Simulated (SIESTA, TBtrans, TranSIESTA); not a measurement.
# Pt chain with one bond drawn out by 2.0 Å: electron transport

Wanted: T(E) and the current-voltage curve of Pt chain with one bond drawn out by 2.0 Å. The current runs along the third cell vector; the first and last atoms are layers of the leads.

Calculated with SIESTA 5.4.2, TranSIESTA 5.4.2 and TBtrans 5.4.2; LDA, numerical atomic orbitals (DZP), PseudoDojo norm-conserving files converted to PSML; Green functions with half-infinite leads, in the first sound run; inputs show where later runs differ.

**1. The structure**

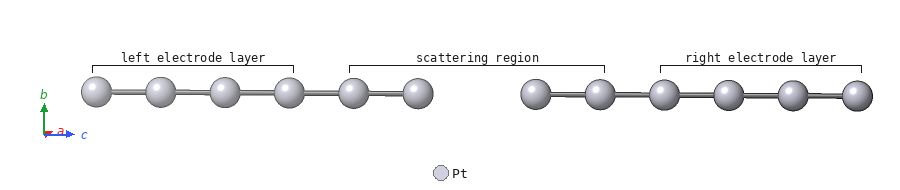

The cell as given, from the side, with the c axis across the page (platinum light grey).

The cell holds 12 atoms: 12 Pt. Its edges and angles: a = 9.000 Å, b = 9.000 Å, c = 30.800 Å, α = 90.0°, β = 90.0°, γ = 90.0°. Regions: left electrode layer, 4 atoms (4 Pt); scattering region, 4 atoms (4 Pt); right electrode layer, 4 atoms (4 Pt). Vacuum lies along a and b. The structure's axis is c.

Coordinates:

```
Pt
1.0
     9.00000    0.00000    0.00000
     0.00000    9.00000    0.00000
     0.00000    0.00000   30.80000
Pt
12
Direct
  0.50000 0.50000 0.03896
  0.50000 0.50000 0.11688
  0.50000 0.50000 0.19481
  0.50000 0.50000 0.27273
  0.50000 0.50000 0.35065
  0.50000 0.50000 0.42857
  0.50000 0.50000 0.57143
  0.50000 0.50000 0.64935
  0.50000 0.50000 0.72727
  0.50000 0.50000 0.80519
  0.50000 0.50000 0.88312
  0.50000 0.50000 0.96104
```

**2. One principal layer of the lead**

The half-infinite leads enter through self-energies, which come from the Hamiltonian of one bulk principal layer. This run also gives the lead's Fermi level, to which the junction is matched.

File ELEC.fdf:

```
SystemLabel ELEC
NumberOfAtoms 4
NumberOfSpecies 1
%block ChemicalSpeciesLabel
  1 78 Pt
%endblock ChemicalSpeciesLabel
LatticeConstant 1.0 Ang
%block LatticeVectors
  9.000000 0.000000 0.000000
  0.000000 9.000000 0.000000
  0.000000 0.000000 9.600000
%endblock LatticeVectors
AtomicCoordinatesFormat Ang
%block AtomicCoordinatesAndAtomicSpecies
  4.500000 4.500000 1.200000 1
  4.500000 4.500000 3.600000 1
  4.500000 4.500000 6.000000 1
  4.500000 4.500000 8.400000 1
%endblock AtomicCoordinatesAndAtomicSpecies
XC.Functional LDA
XC.Authors PW92
PAO.BasisSize DZP
PAO.EnergyShift 0.01 Ry
PAO.SplitNorm 0.15
Mesh.Cutoff 300 Ry
ElectronicTemperature 300 K
Spin non-polarized
MaxSCFIterations 200
SCF.MustConverge true
SCF.DM.Tolerance 0.0001
SCF.H.Tolerance 0.001 eV
SCF.Mixer.Method Pulay
SCF.Mixer.Weight 0.1
SCF.Mixer.History 10
WriteMullikenPop 1
%block kgrid.MonkhorstPack
  1 0 0 0.0
  0 1 0 0.0
  0 0 32 0.0
%endblock kgrid.MonkhorstPack
Diag.ParallelOverK true
TS.HS.Save true
TS.DE.Save true
```

On the command line:

```console
$ OMP_NUM_THREADS=1 mpirun -n 4 siesta ELEC.fdf > main.lead.out
```

Log:

```text
[set-up: chosen lines alone; mixer, timer, moment and ruler lines and repeats of a warning are left out throughout]
                           *  WELCOME TO SIESTA  *
reinit: Reading from file ELEC.fdf
reinit: System Label: ELEC
Semicore shell(s) with  8 electrons included in the valence for Pt
%block PAO.Basis                 # Define Basis set
# WARNING: This information might be incomplete!
Pt                    5                    # Species label, number of l-shells
 n=5   0   1                         # n, l, Nzeta
   2.496
   1.000
 n=6   0   2                         # n, l, Nzeta
   6.317      4.612
   1.000      1.000
 n=5   1   1                         # n, l, Nzeta
   2.949
   1.000
 n=6   1   1                         # n, l, Nzeta
   6.317
   1.000
 n=5   2   2                         # n, l, Nzeta
   4.859      3.277
   1.000      1.000
%endblock PAO.Basis
siesta: System type = chain
initatomlists: Number of atoms, orbitals, and projectors:      4    76   128
redata: Spin configuration                          = none
redata: Mesh Cutoff                                 =   300.0000 Ry
redata: Max. number of SCF Iter                     =      200
Total number of electrons:    72.000000
siesta: k-grid: Number of k-points = 17
Attempting to read DM from file... Failed...
InitMesh: MESH = 96 x 96 x 108 = 995328
InitMesh: Mesh cutoff (required, used) =   300.000   314.456 Ry
[...]
iscf     Eharris(eV)        E_KS(eV)     FreeEng(eV)     dDmax    Ef(eV) dHmax(eV)
   scf:    1   -14136.295019   -14182.087248   -14182.099737  1.647883 -1.891718 17.523583
   scf:    2   -14200.481396   -14191.790891   -14191.804072  0.391417 -2.796935 12.651872
   scf:    3   -14206.401863   -14202.223906   -14202.236734  0.885741 -5.341185  0.612431
   scf:    4   -14202.027015   -14202.167602   -14202.180883  0.092279 -5.669778  1.087008
   scf:    5   -14202.281707   -14202.247851   -14202.260906  0.064520 -5.461992  0.033174
   scf:    6   -14202.246471   -14202.247240   -14202.260386  0.003400 -5.474860  0.089298
   scf:    7   -14202.247924   -14202.247914   -14202.261011  0.009743 -5.448822  0.029124
   scf:    8   -14202.247929   -14202.247932   -14202.261058  0.001309 -5.454091  0.005817
mix: Pulay -- inversion failed, > SVD [rank/size] 4 / 7
   scf:    9   -14202.247928   -14202.247930   -14202.261060  0.000194 -5.454865  0.002455
   scf:   10   -14202.247931   -14202.247930   -14202.261060  0.000009 -5.454970  0.002271
   scf:   11   -14202.247931   -14202.247931   -14202.261060  0.000010 -5.455076  0.002048
   scf:   12   -14202.247930   -14202.247930   -14202.261060  0.000147 -5.455552  0.000564
   scf:   13   -14202.247934   -14202.247932   -14202.261060  0.000058 -5.456042  0.000083
SCF Convergence by DM+H criterion
max |DM_out - DM_in|         :     0.0000581250
max |H_out - H_in|      (eV) :     0.0000828344
SCF cycle converged after 13 iterations
[...]
siesta: E_KS(eV) =           -14202.2479
[...]
Max    0.000000    constrained
[...]
siesta: Final energy (eV):
siesta:  Band Struct. =   -2478.047453
siesta:       Kinetic =    4069.674136
siesta:       Hartree =   10331.381150
siesta:         Edftu =       0.000000
siesta:       Eso     =       0.000000
siesta:    Ext. field =       0.000000
siesta:         Exch. =   -2355.610852
siesta:         Corr. =    -206.511046
siesta:     Bulk bias =       0.000000
siesta:   Exch.-corr. =   -2562.121898
siesta:  Ion-electron =  -25368.672936
siesta:       Ion-ion =    -672.508383
siesta:       Ekinion =       0.000000
siesta: D3 dispersion =       0.000000
siesta:         Total =  -14202.247932
siesta:         Fermi =      -5.456042
[...]
WARNING: BASIS_ENTHALPY and BASIS_HARRIS_ENTHALPY files are deprecated. They will be removed in future releases.
[...]
Mulliken Atomic Populations:
Atom #   charge [q] valence [e]  Species
     1    -0.000000   18.000000  Pt
     2    -0.000000   18.000000  Pt
     3     0.000000   18.000000  Pt
     4     0.000000   18.000000  Pt
--------------------
 Total     0.000000
[...]
Job completed
Job completed
```

It took 2.5 s on 4 MPI ranks of Arm Neoverse V2, shared host; peak memory 0.68 GiB.

Numbers from this step:

```yaml
free_energy: -14202.2611 eV
fermi_energy: -5.456 eV
orbitals: 76
largest_coupling_past_the_next_principal_layer: 0 eV
```

SIESTA lists orbital radii in bohr. The longest on the lead's atoms, 6.32 bohr, is 3.34 Å, so two such orbitals overlap up to 6.69 Å; the nearest atoms of layers two apart are 12.00 Å apart. The projectors of the pseudopotentials let the Hamiltonian reach a little farther than the overlap.

The open system couples each principal layer to its neighbours alone. The stored Hamiltonian has no element past the next layer.

**3. Self-consistent junction, 0 V**

This step: LDA, numerical atomic orbitals (DZP), PseudoDojo norm-conserving files converted to PSML; open system by non-equilibrium Green functions (TranSIESTA 5.4.2).

Now the junction itself. A periodic cycle gives a start, then the density is found from Green functions with open boundaries, summed on a complex contour that starts below the deepest valence shell.

File DEV.fdf:

```
SystemLabel DEV
NumberOfAtoms 12
NumberOfSpecies 1
%block ChemicalSpeciesLabel
  1 78 Pt
%endblock ChemicalSpeciesLabel
LatticeConstant 1.0 Ang
%block LatticeVectors
  9.000000 0.000000 0.000000
  0.000000 9.000000 0.000000
  0.000000 0.000000 30.800000
%endblock LatticeVectors
AtomicCoordinatesFormat Ang
%block AtomicCoordinatesAndAtomicSpecies
  4.500000 4.500000 1.200000 1
  4.500000 4.500000 3.600000 1
  4.500000 4.500000 6.000000 1
  4.500000 4.500000 8.400000 1
  4.500000 4.500000 10.800000 1
  4.500000 4.500000 13.200000 1
  4.500000 4.500000 17.600000 1
  4.500000 4.500000 20.000000 1
  4.500000 4.500000 22.400000 1
  4.500000 4.500000 24.800000 1
  4.500000 4.500000 27.200000 1
  4.500000 4.500000 29.600000 1
%endblock AtomicCoordinatesAndAtomicSpecies
XC.Functional LDA
XC.Authors PW92
PAO.BasisSize DZP
PAO.EnergyShift 0.01 Ry
PAO.SplitNorm 0.15
Mesh.Cutoff 300 Ry
ElectronicTemperature 300 K
Spin non-polarized
MaxSCFIterations 200
SCF.MustConverge true
SCF.DM.Tolerance 0.002
SCF.H.Tolerance 0.03 eV
TS.SCF.DM.Tolerance 0.0001
TS.SCF.H.Tolerance 2.205e-04 Ry
SCF.Mixer.Method Pulay
SCF.Mixer.Weight 0.1
SCF.Mixer.History 10
WriteMullikenPop 1
%block kgrid.MonkhorstPack
  1 0 0 0.0
  0 1 0 0.0
  0 0 5 0.0
%endblock kgrid.MonkhorstPack
%block TS.Elecs
  Left
  Right
%endblock TS.Elecs
%block TS.Elec.Left
  HS ELEC.TSHS
  DM-init bulk
  chemical-potential Left
  semi-inf-direction -A3
  electrode-position 1
  bulk true
  Eta 0.0001 eV
  Out-of-core true
  tbt.Out-of-core false
%endblock TS.Elec.Left
%block TS.Elec.Right
  HS ELEC.TSHS
  DM-init bulk
  chemical-potential Right
  semi-inf-direction +A3
  electrode-position end -1
  bulk true
  Eta 0.0001 eV
  Out-of-core true
  tbt.Out-of-core false
%endblock TS.Elec.Right
%block TS.ChemPots
  Left
  Right
%endblock TS.ChemPots
%block TS.ChemPot.Left
  mu V/2
  contour.eq
    begin
      C-Left
      T-Left
    end
%endblock TS.ChemPot.Left
%block TS.Contour.C-Left
  part circle
  from -120.0 eV + V/2 to -10 kT + V/2
  points 40
  method g-legendre
%endblock TS.Contour.C-Left
%block TS.Contour.T-Left
  part tail
  from prev to inf
  points 10
  method g-fermi
%endblock TS.Contour.T-Left
%block TS.ChemPot.Right
  mu -V/2
  contour.eq
    begin
      C-Right
      T-Right
    end
%endblock TS.ChemPot.Right
%block TS.Contour.C-Right
  part circle
  from -120.0 eV - V/2 to -10 kT - V/2
  points 40
  method g-legendre
%endblock TS.Contour.C-Right
%block TS.Contour.T-Right
  part tail
  from prev to inf
  points 10
  method g-fermi
%endblock TS.Contour.T-Right
TS.Elecs.Neglect.Principal true
TS.Contours.Eq.Pole 2.5 eV
%block TS.Contours.nEq
  neq
%endblock TS.Contours.nEq
%block TS.Contour.nEq.neq
  part line
  from -|V|/2 - 5 kT to |V|/2 + 5 kT
  delta 0.02 eV
  method mid-rule
%endblock TS.Contour.nEq.neq
SaveElectrostaticPotential true
DM.UseSaveDM true
SolutionMethod transiesta
TS.Voltage 0 eV
TS.SCF.dQ.Converge false
TS.Contours.nEq.Eta 0.005 eV
```

On the command line:

```console
$ OMP_NUM_THREADS=1 mpirun -n 4 siesta DEV.fdf > main.scf0.out
```

Log:

```text
[set-up: chosen lines alone; mixer, timer, moment and ruler lines and repeats of a warning are left out throughout]
                           *  WELCOME TO SIESTA  *
reinit: Reading from file DEV.fdf
reinit: System Label: DEV
Semicore shell(s) with  8 electrons included in the valence for Pt
# WARNING: This information might be incomplete!
siesta: System type = chain
initatomlists: Number of atoms, orbitals, and projectors:     12   228   384
redata: Spin configuration                          = none
redata: Mesh Cutoff                                 =   300.0000 Ry
redata: Max. number of SCF Iter                     =      200
Total number of electrons:   216.000000
siesta: k-grid: Number of k-points = 3
ts: Voltage                                         =    0.0000 Volts
ts: Electronic temperature                          =  300.000000 K
ts: Solution method                                 =    BTD
ts:           >> Electrodes <<
ts: >> Left
ts:   Semi-infinite direction for electrode         = negative wrt. E3
ts:   Chemical shift                                =    0.000000 eV
ts:   Electronic temperature                        =  300.000000 K
ts:   Bulk H, S in electrode region                 =    T
ts: >> Right
ts:   Semi-infinite direction for electrode         = positive wrt. E3
ts:   Chemical shift                                =    0.000000 eV
ts:   Electronic temperature                        =  300.000000 K
ts:   Bulk H, S in electrode region                 =    T
ts:            >> Residual contour <<
ts:    Number of poles                              =   16
ts:          >> Equilibrium contour <<
 Left principal cell is perfect!
 Right principal cell is perfect!
Attempting to read DM, EDM from TSDE file... Failed...
Attempting to read DM from file... Failed...
transiesta: Initialization run using siesta
InitMesh: MESH = 96 x 96 x 324 = 2985984
InitMesh: Mesh cutoff (required, used) =   300.000   305.837 Ry
[...]
iscf     Eharris(eV)        E_KS(eV)     FreeEng(eV)     dDmax    Ef(eV) dHmax(eV)
   scf:    1   -42408.730793   -42543.423553   -42543.515679  2.223208 -1.984648 19.130080
   scf:    2   -42564.033553   -42563.482709   -42563.495532  0.718085 -2.707598 29.364682
   scf:    3   -42448.998043   -42515.175185   -42515.261274  0.287554 -2.233631 54.985193
   scf:    4   -41803.644313   -42254.309834   -42254.512273  2.009493 -4.627301108.567105
   scf:    5   -42531.980709   -42585.209160   -42585.320503  1.568559 -5.485628 18.383254
   scf:    6   -42588.834575   -42596.556369   -42596.672657  0.282385 -5.452137 11.533101
   scf:    7   -42596.649503   -42596.606169   -42596.723123  0.005256 -5.451235 11.822665
   scf:    8   -42605.793397   -42602.523095   -42602.627042  0.224002 -5.470547  5.585342
   scf:    9   -42601.914327   -42603.178755   -42603.280790  0.227934 -5.548299  3.290341
   scf:   10   -42599.891309   -42602.625115   -42602.726534  0.089258 -5.552987  5.546541
   scf:   11   -42603.521044   -42603.132110   -42603.234750  0.027816 -5.558416  3.970259
   scf:   12   -42603.554382   -42603.377377   -42603.480409  0.022734 -5.563582  3.150799
   scf:   13   -42602.290921   -42603.375148   -42603.494684  0.067773 -5.577113  2.774164
   scf:   14   -42603.661085   -42603.557141   -42603.674704  0.026208 -5.557302  1.917522
   scf:   15   -42603.652822   -42603.608898   -42603.725059  0.004463 -5.557756  1.401313
   scf:   16   -42603.676724   -42603.669216   -42603.781905  0.009325 -5.558532  0.166364
   scf:   17   -42603.667053   -42603.668669   -42603.781714  0.002777 -5.560008  0.253222
   scf:   18   -42603.670148   -42603.669526   -42603.782614  0.002323 -5.562057  0.159107
   scf:   19   -42603.670053   -42603.670072   -42603.783238  0.001807 -5.564676  0.014347
SCF Convergence by DM+H criterion
max |DM_out - DM_in|         :     0.0018069134
max |H_out - H_in|      (eV) :     0.0143470465
SCF cycle converged after 19 iterations
[...]
*  WELCOME TO TRANSIESTA  *
[...]
transiesta: Initializing bulk DM in electrodes.
[...]
transiesta: Charge distribution, target =    216.00000
Total charge                  [Q]  :    215.95834
Device                        [D]  :     71.17285
Left                          [E1] :    71.24045
Left                 / device [C1] :     0.77252
Right                         [E2] :    71.24045
Right                / device [C2] :     0.77253
Other                         [O]  :      0.75955
Excess charge                [dQ]  : -4.16615E-02
ts-q:         D        E1        C1        E2        C2         dQ
ts-q:    70.753    71.240     0.813    71.240     0.813 -0.381E+00
[...]
iscf     Eharris(eV)        E_KS(eV)     FreeEng(eV)     dDmax    Ef(eV) dHmax(eV)
ts-scf:    1   -52438.771609   -52438.719817   -52438.719817  0.090823 -5.564676  3.692596
ts-q:    73.712    71.240     0.773    71.240     0.779  0.250E+01
ts-scf:    2   -52404.734353   -52439.962412   -52439.962412  0.367840 -5.564676 22.931075
ts-q:    71.339    71.240     0.796    71.240     0.797  0.173E+00
ts-scf:    3   -52429.938275   -52440.744570   -52440.744570  0.286502 -5.564676  2.941398
ts-q:    71.310    71.240     0.796    71.240     0.796  0.142E+00
ts-scf:    4   -52440.249836   -52440.541040   -52440.541040  0.026116 -5.564676  1.711061
ts-q:    71.023    71.240     0.788    71.240     0.787 -0.161E+00
ts-scf:    5   -52434.992307   -52437.966919   -52437.966919  0.051406 -5.564676  1.666827
ts-q:    71.070    71.240     0.783    71.240     0.783 -0.124E+00
ts-scf:    6   -52437.245822   -52437.602974   -52437.602974  0.011749 -5.564676  1.046138
ts-q:    71.205    71.240     0.784    71.240     0.784  0.138E-01
ts-scf:    7   -52438.945473   -52438.295482   -52438.295482  0.027611 -5.564676  0.594834
ts-q:    71.177    71.240     0.786    71.240     0.786 -0.108E-01
ts-scf:    8   -52437.291472   -52437.797032   -52437.797032  0.009058 -5.564676  0.190413
ts-q:    71.012    71.240     0.786    71.240     0.786 -0.175E+00
ts-scf:    9   -52435.579041   -52436.773882   -52436.773882  0.029870 -5.564676  1.690074
ts-q:    71.142    71.240     0.787    71.240     0.787 -0.444E-01
ts-scf:   10   -52438.525203   -52437.659628   -52437.659628  0.020846 -5.564676  0.147180
ts-q:    71.190    71.240     0.787    71.240     0.787  0.362E-02
ts-scf:   11   -52438.212273   -52437.936383   -52437.936383  0.008172 -5.564676  0.377875
ts-q:    71.142    71.240     0.786    71.240     0.786 -0.453E-01
ts-scf:   12   -52437.335555   -52437.645060   -52437.645060  0.006610 -5.564676  0.169113
ts-q:    71.157    71.240     0.786    71.240     0.786 -0.296E-01
ts-scf:   13   -52437.858128   -52437.750368   -52437.750368  0.002203 -5.564676  0.001972
ts-q:    71.157    71.240     0.786    71.240     0.786 -0.300E-01
ts-scf:   14   -52437.746675   -52437.748558   -52437.748558  0.000060 -5.564676  0.003146
ts-q:    71.157    71.240     0.786    71.240     0.786 -0.299E-01
ts-scf:   15   -52437.750026   -52437.749285   -52437.749285  0.000049 -5.564676  0.002123
SCF Convergence by DM+H criterion
max |DM_out - DM_in|         :     0.0000488666
max |H_out - H_in|      (eV) :     0.0021231359
     Q(TS) - Q(dev)          :    -0.0298837592
SCF cycle converged after 15 iterations
[...]
siesta: E_KS(eV) =           -42603.1720
[...]
Max    1.812603    constrained
[...]
Max    1.812603    constrained
[...]
transiesta: Charge distribution, target =    216.00000
Total charge                  [Q]  :    215.97012
Device                        [D]  :     71.15686
Left                          [E1] :    71.24045
Left                 / device [C1] :     0.78641
Right                         [E2] :    71.24045
Right                / device [C2] :     0.78641
Other                         [O]  :      0.75955
Excess charge                [dQ]  : -2.98838E-02
[...]
siesta: Final energy (eV):
siesta:  Band Struct. =   -7431.443780
siesta:       Kinetic =   12215.965690
siesta:       Hartree =   30895.879001
siesta:         Edftu =       0.000000
siesta:       Eso     =       0.000000
siesta:    Ext. field =       0.000000
siesta:         Exch. =   -7065.794260
siesta:         Corr. =    -619.364705
siesta:     Bulk bias =       0.000000
siesta:   Exch.-corr. =   -7685.158965
siesta:  Ion-electron =  -75915.271371
siesta:       Ion-ion =   -2114.586339
siesta:       Ekinion =       0.000000
siesta: D3 dispersion =       0.000000
siesta:         Total =  -42603.171983
ts:         E-dN  =       0.000000
ts:     Band Stru =   -2473.139814
ts:       Kinetic =    4082.569281
ts:      Ion-elec =  -77616.452264
ts:         Total =  -52437.749285
siesta:         Fermi =      -5.564676
siesta: Atomic forces (eV/Ang):
siesta:      1    0.000000   -0.000000   -0.002286
siesta:      2   -0.000000   -0.000000   -0.007621
siesta:      3    0.000000    0.000000    0.214341
siesta:      4   -0.000000   -0.000000    0.841799
siesta:      5   -0.000000    0.000000   -0.512169
siesta:      6    0.000000    0.000000   -1.812603
siesta:      7   -0.000000    0.000000    1.812389
siesta:      8    0.000000    0.000000    0.512238
siesta:      9    0.000000    0.000000   -0.841680
siesta:     10   -0.000000   -0.000000   -0.214327
siesta:     11    0.000000    0.000000    0.007626
siesta:     12   -0.000000   -0.000000    0.002292
siesta: ----------------------------------------
siesta:    Tot    0.000000    0.000000   -0.000000
[...]
WARNING: BASIS_ENTHALPY and BASIS_HARRIS_ENTHALPY files are deprecated. They will be removed in future releases.
[...]
Mulliken Atomic Populations:
Atom #   charge [q] valence [e]  Species
     1    -0.000000   18.000000  Pt
     2    -0.000000   18.000000  Pt
     3    -0.000851   18.000851  Pt
     4    -0.012577   18.012577  Pt
     5    -0.039231   18.039231  Pt
     6     0.067614   17.932386  Pt
     7     0.067581   17.932419  Pt
     8    -0.039228   18.039228  Pt
     9    -0.012575   18.012575  Pt
    10    -0.000851   18.000851  Pt
    11     0.000000   18.000000  Pt
    12     0.000000   18.000000  Pt
--------------------
 Total     0.029884
[...]
dhscf: Vacuum level (max, mean) =    0.152636    0.002066 eV
[...]
Job completed
Job completed
```

Wall time 13 s (4 MPI ranks); peak memory 1.1 GiB.

Numbers from this step:

- orbitals: 228
- excess charge of the open region: -0.0299 e

The open region is not held to a fixed charge; it ends 0.030 electron under neutrality, which is small. The largest force on an atom between the electrode layers and over 3 Å from them is 1.8 eV/Å, so this geometry lies well off its minimum at this level.

(Continued in part 2 of 4.)

[Logs are printed without paths, hosts, clocks, repeated set-up lines and the standing remarks that a program may print on its own settings, such as how far it seeks lower states.]

[Hosts, paths, dates, database ids (printed as entryN), source tags and the programs' standing remarks are cut or masked in the printed files.]

[The hand estimate by Mott's formula is printed only where it lies within 25 % of the full integral.]
